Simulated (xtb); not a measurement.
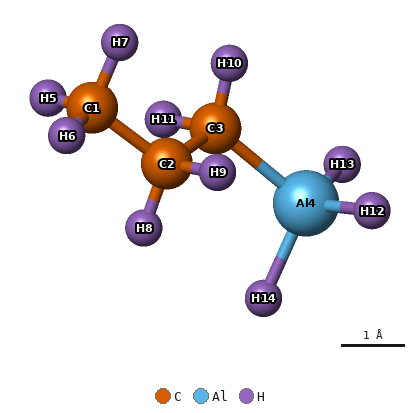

Figure 1. The input geometry (ball-and-stick view, seen at a tilt; atoms are numbered from 1 in the order of the input). Sticks mark near contacts. Bond lengths as drawn: Al–C 1.99 Å, Al–H 1.55 to 1.71 Å, C–C 1.57 to 1.58 Å and C–H 0.98 to 1.18 Å.

## Geometry relaxation of C$_{3}$H$_{10}$Al (charge −1) (part 1 of 4)

System: C$_{3}$H$_{10}$Al, charge −1.
Method: GFN0-xTB (xtb 6.7.1 later snapshot).

The input (mol.xyz)
```
14
start
C     -0.62857     2.01959    -0.40597
C     -0.64362     0.52341     0.06477
C      0.74052    -0.21725    -0.11418
Al     0.67071    -2.14309     0.39897
H     -0.40396     2.18233    -1.35043
H     -1.65145     2.48592    -0.10952
H      0.17579     2.58009     0.24554
H     -1.42995    -0.05363    -0.50929
H     -0.89557     0.37766     1.17961
H      1.50888     0.42342     0.32097
H      0.94419    -0.01576    -1.19175
H      0.35044    -2.24492     1.91030
H      2.12255    -2.81782    -0.03479
H     -0.56182    -2.89057    -0.52306
```

File .CHRG
```
-1
```

File .UHF
```
0
```

Run on 1 thread of Arm Neoverse V1, 24 GiB of memory available, shared host.

Command:
```bash
xtb mol.xyz --gfn 0 --opt tight > mol.out 2> xtb.err
```

Log
```
* xtb version 6.7.1
   ID    Z sym.   atoms
    1    6 C      1-3
    2   13 Al     4
    3    1 H      5-14

           -------------------------------------------------
          |                Calculation Setup                |
           -------------------------------------------------

          program call               : xtb mol.xyz --gfn 0 --opt tight
          coordinate file            : mol.xyz
          omp threads                :                     1

           -------------------------------------------------
          |                 G F N 0 - x T B                 |
           -------------------------------------------------

      * Hamiltonian:
        H0-scaling (s, p, d)           2.000000    2.486800    2.270000
        zeta-weighting                 1.000000
      * Dispersion:
        s8                             2.850000
        a1                             0.800000
        a2                             4.600000
        s9                             0.000000
      * Repulsion:
        kExp                           1.500000
        rExp                           1.000000
      * Coulomb:
        alpha                          0.000000
        third order                    atomic
        anisotropic                    false
      * Polar bond correction:
        rad-shift                      0.053700
        strength                      -0.012900
        en-exp                         3.484700
        en-scale                       0.509700

          ...................................................
          :                      SETUP                      :
          :.................................................:
          :  # basis functions                  42          :
          :  # atomic orbitals                  41          :
          :  # shells                           29          :
          :  # electrons                        26          :
          :  electronic temp.          300.0000000     K    :
          :  accuracy                    1.0000000          :
          :  -> integral cutoff          0.2500000E+02      :
          :  -> integral neglect         0.1000000E-07      :
          ...................................................
  Checking positiv definite overlap ...  done.

         #    Occupation            Energy/Eh            Energy/eV
      -------------------------------------------------------------
         1        2.0000           -0.6327627             -17.2183
       ...           ...                  ...                  ...
         7        2.0000           -0.5176742             -14.0866
         8        2.0000           -0.5151311             -14.0174
         9        2.0000           -0.5081541             -13.8276
        10        2.0000           -0.5007510             -13.6261
        11        2.0000           -0.4876627             -13.2700
        12        2.0000           -0.4809307             -13.0868
        13        2.0000           -0.4333179             -11.7912 (HOMO)
        14                         -0.1861203              -5.0646 (LUMO)
        15                         -0.1726355              -4.6977
        16                         -0.1545354              -4.2051
        17                         -0.1488742              -4.0511
        18                         -0.1422271              -3.8702
       ...                                ...                  ...
        41                          1.6451885              44.7679
      -------------------------------------------------------------
                  HL-Gap            0.2471975 Eh            6.7266 eV
             Fermi-level            0.0000000 Eh            0.0000 eV

 EHT (total)                   0 d,  0 h,  0 min,  0.003 sec
 EHT setup                      ...        0 min,  0.000 sec (  2.036%)
 Coordination number            ...        0 min,  0.000 sec (  0.879%)
 EEQ model density              ...        0 min,  0.000 sec (  1.262%)
 D4 Dispersion                  ...        0 min,  0.000 sec (  3.658%)
 Integral evaluation            ...        0 min,  0.001 sec ( 27.812%)
 Cholesky factorization         ...        0 min,  0.000 sec (  1.737%)
 Zeroth order Hamiltonian       ...        0 min,  0.000 sec ( 14.447%)
 Gradient calculation           ...        0 min,  0.001 sec ( 45.550%)

         :::::::::::::::::::::::::::::::::::::::::::::::::::::
         ::                     SUMMARY                     ::
         :::::::::::::::::::::::::::::::::::::::::::::::::::::
         :: total energy             -14.800813135836 Eh    ::
         :: gradient norm              0.191657295739 Eh/a0 ::
         :: HOMO-LUMO gap              6.726586891779 eV    ::
         ::.................................................::
         :: H0 energy                -13.810267900061 Eh    ::
         :: repulsion energy           0.157984682103 Eh    ::
         :: electrostat energy        -1.144540214592 Eh    ::
         :: -> Gsolv                   0.000000000000 Eh    ::
         ::    -> Gsasa                0.000000000000 Eh    ::
         ::    -> Gshift               0.000000000000 Eh    ::
         :: dispersion energy         -0.003989703286 Eh    ::
         :: short-range corr.          0.000000000000 Eh    ::
         :: add. restraining           0.000000000000 Eh    ::
         :: total charge              -1.000000000000 e     ::
         :::::::::::::::::::::::::::::::::::::::::::::::::::::

      -----------------------------------------------------------
     |                   =====================                   |
     |                        A N C O P T                        |
     |                   =====================                   |
     |               Approximate Normal Coordinate               |
     |                Rational Function Optimizer                |
      -----------------------------------------------------------

          ...................................................
          :                      SETUP                      :
          :.................................................:
          :   optimization level             tight          :
          :   max. optcycles                   200          :
          :   ANC micro-cycles                  20          :
          :   degrees of freedom                36          :
          :.................................................:
          :   RF solver                   davidson          :
          :   write xtbopt.log                true          :
          :   linear?                        false          :
          :   energy convergence         0.1000000E-05 Eh   :
          :   grad. convergence          0.8000000E-03 Eh/α :
          :   maximum RF displ.          1.0000000          :
          :   Hlow (freq-cutoff)         0.1000000E-01      :
          :   Hmax (freq-cutoff)         5.0000000          :
          :   S6 in model hess.         20.0000000          :
          ...................................................

generating ANC from exact Hessian ...
Using Lindh-Hessian (1995)
 Shifting diagonal of input Hessian by    9.3766992862918293E-003
 Lowest  eigenvalues of input Hessian
    0.000000    0.000000    0.000000    0.000000    0.000000    0.000000
    0.010000    0.010671    0.010956    0.012073    0.012952    0.014072
    0.015415    0.016324    0.016838    0.022247    0.036078    0.038574
 Highest eigenvalues
    0.861330    0.910315    0.921413    1.011341    1.035054    1.380737

........................................................................
.............................. CYCLE    1 ..............................
........................................................................
     Diagonalization            ...        0 min,  0.000 sec
 * total energy  :   -14.8008131 Eh     change        0.0000000E+00 Eh
   gradient norm :     0.1916573 Eh/α   predicted     0.0000000E+00 (   0.00%)
   displ. norm   :     0.3803338 α      lambda       -0.4214268E-01
   maximum displ.:     0.1716391 α      in ANC's #19, #17, #6, ...

........................................................................
.............................. CYCLE    2 ..............................
........................................................................
     Diagonalization            ...        0 min,  0.000 sec
 * total energy  :   -14.8277754 Eh     change       -0.2696230E-01 Eh
   gradient norm :     0.0486331 Eh/α   predicted    -0.2411939E-01 ( -10.54%)
   displ. norm   :     0.2776985 α      lambda       -0.7524237E-02
   maximum displ.:     0.1196639 α      in ANC's #19, #6, #22, ...

........................................................................
.............................. CYCLE    3 ..............................
........................................................................
     Diagonalization            ...        0 min,  0.000 sec
 * total energy  :   -14.8314358 Eh     change       -0.3660414E-02 Eh
   gradient norm :     0.0088362 Eh/α   predicted    -0.4052236E-02 (  10.70%)
   displ. norm   :     0.1299755 α      lambda       -0.4145812E-03
   maximum displ.:     0.0879260 α      in ANC's #3, #6, #2, ...

........................................................................
.............................. CYCLE    4 ..............................
........................................................................
     Diagonalization            ...        0 min,  0.000 sec
 * total energy  :   -14.8316820 Eh     change       -0.2461560E-03 Eh
   gradient norm :     0.0033506 Eh/α   predicted    -0.2107910E-03 ( -14.37%)
   displ. norm   :     0.1544527 α      lambda       -0.2373322E-03
   maximum displ.:     0.1248826 α      in ANC's #3, #5, #10, ...

........................................................................
.............................. CYCLE    5 ..............................
........................................................................
     Diagonalization            ...        0 min,  0.000 sec
 * total energy  :   -14.8318337 Eh     change       -0.1516906E-03 Eh
   gradient norm :     0.0043641 Eh/α   predicted    -0.1214981E-03 ( -19.90%)
   displ. norm   :     0.1658528 α      lambda       -0.1926635E-03
   maximum displ.:     0.1267283 α      in ANC's #3, #2, #10, ...

........................................................................
.............................. CYCLE    6 ..............................
........................................................................
     Diagonalization            ...        0 min,  0.000 sec
 * total energy  :   -14.8319733 Eh     change       -0.1396124E-03 Eh
   gradient norm :     0.0042597 Eh/α   predicted    -0.9898343E-04 ( -29.10%)
   displ. norm   :     0.2133496 α      lambda       -0.2103341E-03
   maximum displ.:     0.1772104 α      in ANC's #3, #2, #5, ...

........................................................................
.............................. CYCLE    7 ..............................
........................................................................
     Diagonalization            ...        0 min,  0.000 sec
 * total energy  :   -14.8321408 Eh     change       -0.1675360E-03 Eh
   gradient norm :     0.0037117 Eh/α   predicted    -0.1099539E-03 ( -34.37%)
   displ. norm   :     0.1888761 α      lambda       -0.1686901E-03
   maximum displ.:     0.1551379 α      in ANC's #3, #2, #10, ...

........................................................................
.............................. CYCLE    8 ..............................
........................................................................
     Diagonalization            ...        0 min,  0.000 sec
 * total energy  :   -14.8322812 Eh     change       -0.1404014E-03 Eh
   gradient norm :     0.0038412 Eh/α   predicted    -0.8735263E-04 ( -37.78%)
   displ. norm   :     0.2209773 α      lambda       -0.1808375E-03
   maximum displ.:     0.1778125 α      in ANC's #3, #2, #5, ...
```

Run time: the xtb run behind this (14 atoms in its input) took 0.08 s (wall time) on one thread of Arm Neoverse V1. The machine was shared with other jobs.
